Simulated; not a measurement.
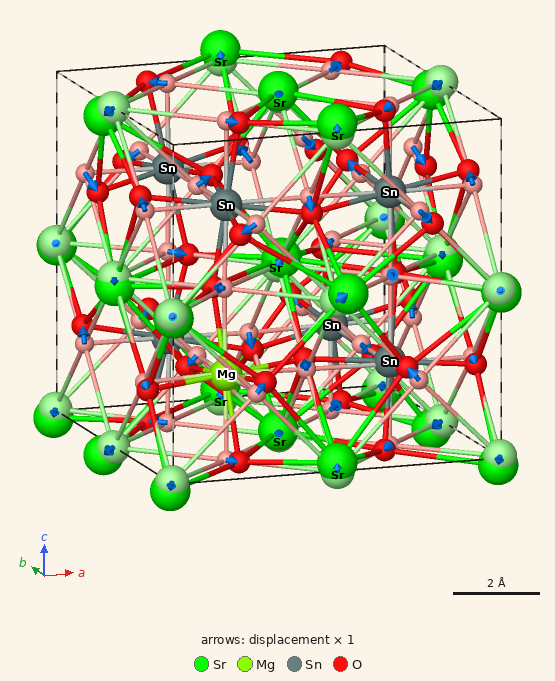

A relaxation of a defect cell of composition Sr8MgSn6O24. The starting structure is drawn faded, the final one solid; blue arrows show the displacements, at their true length.

Style: ball-and-stick. Shown: the cell of the calculation, slightly off an axis.

The calculation used an electronic-structure code, DFT, PBEsol, PAW, plane waves.

Input file:
```yaml
crystal:
  lattice:
    - [8.116700, 0.000000, 0.000000]
    - [0.000000, 8.116700, 0.000000]
    - [0.000000, 0.000000, 8.116700]
  atoms:
    - { symbol: Sr, position: [0.996061, 0.999720, 0.006030] }
    - { symbol: Sr, position: [0.995887, 0.997997, 0.497164] }
    - { symbol: Sr, position: [0.995229, 0.501399, 0.000450] }
    - { symbol: Sr, position: [0.998797, 0.502249, 0.499507] }
    - { symbol: Sr, position: [0.500097, 0.997867, 0.998312] }
    - { symbol: Sr, position: [0.500896, 0.005702, 0.501153] }
    - { symbol: Sr, position: [0.501260, 0.501749, 0.997631] }
    - { symbol: Sr, position: [0.496746, 0.502670, 0.498833] }
    - { symbol: Mg, position: [0.247567, 0.249347, 0.253939], spin: 0.308 }
    - { symbol: Sn, position: [0.250304, 0.247894, 0.754024] }
    - { symbol: Sn, position: [0.253879, 0.745216, 0.252397] }
    - { symbol: Sn, position: [0.251280, 0.746678, 0.752205] }
    - { symbol: Sn, position: [0.749469, 0.248208, 0.243371] }
    - { symbol: Sn, position: [0.749473, 0.249576, 0.749189] }
    - { symbol: Sn, position: [0.749323, 0.752371, 0.249997] }
    - { symbol: O, position: [0.250755, 0.248660, 0.997728], spin: 0.308 }
    - { symbol: O, position: [0.244691, 0.249982, 0.504116], spin: 0.308 }
    - { symbol: O, position: [0.248399, 0.750324, 0.000079] }
    - { symbol: O, position: [0.250936, 0.752329, 0.503928] }
    - { symbol: O, position: [0.749550, 0.251479, 0.002765] }
    - { symbol: O, position: [0.751356, 0.249153, 0.502009] }
    - { symbol: O, position: [0.747331, 0.751069, 0.999566], spin: 0.308 }
    - { symbol: O, position: [0.751059, 0.749358, 0.499410], spin: 0.308 }
    - { symbol: O, position: [0.999431, 0.245251, 0.246850], spin: 0.308 }
    - { symbol: O, position: [0.004151, 0.253313, 0.750522] }
    - { symbol: O, position: [0.996072, 0.749568, 0.252038] }
    - { symbol: O, position: [0.999538, 0.753991, 0.753566], spin: 0.308 }
    - { symbol: O, position: [0.495329, 0.250669, 0.246567], spin: 0.308 }
    - { symbol: O, position: [0.503260, 0.249115, 0.754275] }
    - { symbol: O, position: [0.498493, 0.753883, 0.245058] }
    - { symbol: O, position: [0.503130, 0.746243, 0.750793], spin: 0.308 }
    - { symbol: O, position: [0.254070, 0.998351, 0.248665], spin: 0.308 }
    - { symbol: O, position: [0.250772, 0.996282, 0.747751] }
    - { symbol: O, position: [0.249914, 0.500046, 0.251466], spin: 0.308 }
    - { symbol: O, position: [0.251517, 0.501556, 0.752457] }
    - { symbol: O, position: [0.749882, 0.001146, 0.249453] }
    - { symbol: O, position: [0.751007, 0.996964, 0.748176], spin: 0.308 }
    - { symbol: O, position: [0.750555, 0.498107, 0.247438] }
    - { symbol: O, position: [0.751014, 0.502577, 0.749514], spin: 0.308 }
  symmetry: { detect: false }
kpoints:
  mp_grid: { grid: [1, 1, 1], shift: [0.25, 0.25, 0.25] }
hamiltonian:
  xc: pbesol
magnetization:
  spin_polarized: true
  initial_magnetization: 4
  spin_locking: { lock_magnetization: hard }
scf:
  occupations: { method: fermi_dirac, width: 0.01 }
relax:
  f_tol: 0.03
  max_steps: 80
  escape_saddle: false
  adjacent_minimum: "off"
output:
  forces: true
  eigenvalues: true
  populations: true
```

Command:
```bash
dft run in.yaml --threads 8 --pin off --max-ram 118750MiB --runs-dir r --events-out ev --progress --plain --backend cuda --devices 0, --max-vram 170GiB
```

> Which element moves most?

Oxygen: up to 0.65 Å, against 0.43 Å for strontium.

> What happened in the run?

Over 14 geometry steps the energy falls by 1.895 eV per cell of the calculation. Largest force component: 1.7 eV/Å at the start, 0.017 eV/Å at the end. O27 moves most: 0.65 Å along [1 −3 −2]. Largest moves by element: O 0.65 Å, Sr 0.43 Å, Sn 0.06 Å, Mg 0.04 Å. The lattice vectors keep their values. Among the contacts that change: Sr4–O39 2.857 → 3.558 Å, Sr5–O37 2.876 → 3.557 Å, Sr6–O17 2.873 → 3.545 Å, Sr2–O23 2.832 → 3.493 Å. Among the angles between lasting bonds that change: Sn11–O26–Sn15 179.5° → 154.7°, Sn10–O35–Sn12 179.6° → 155.4°, Sn11–O18–Sn12 177.2° → 153.2°. The program noted that the starting moments weren't kept. The run took 14 s on 1 × NVIDIA GB200 with 8 threads of Arm Neoverse-V2, peak memory 1.7 GiB.

Limits of the set-up: the periodic images lie only 8.1 Å apart, so the values are limited by the cell's size.
